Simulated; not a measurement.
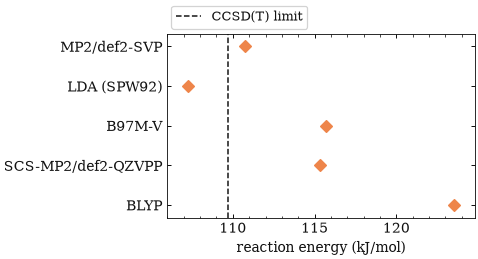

Electronic reaction energy of SiN₂H₄ (N[Si]N) [singlet] + C₃H₈ (CCC) → C₃H₉NSi (CC(C)[Si]N) [singlet] + NH₃ (N) (SMILES in brackets) at several levels (functionals in def2-TZVPP unless a basis is named), isolated molecules at PBE0-D4 triple-zeta geometries, minima by their frequencies, no zero-point or thermal terms. The line is frozen-core CCSD(T) at the basis limit (MP2 extrapolated from triple and quadruple zeta, plus CCSD(T) less MP2 in a smaller set). No dispersion term is added to BLYP. The distance of MP2/def2-SVP and SCS-MP2/def2-QZVPP to the limit includes basis error.

### Which level comes closest to the line (CCSD(T) limit), and which misses most?

Closest MP2/def2-SVP (110.7 kJ/mol), against 109.7 kJ/mol; farthest BLYP (123.5 kJ/mol).

### Give the values.

```tsv
level	kJ/mol	less CCSD(T) limit
MP2/def2-SVP	110.7	1.1
LDA (SPW92)	107.3	−2.4
B97M-V	115.7	6.0
SCS-MP2/def2-QZVPP	115.3	5.6
BLYP	123.5	13.8
CCSD(T) limit	109.7	0.0
```

Note: one conformer of each flexible molecule.
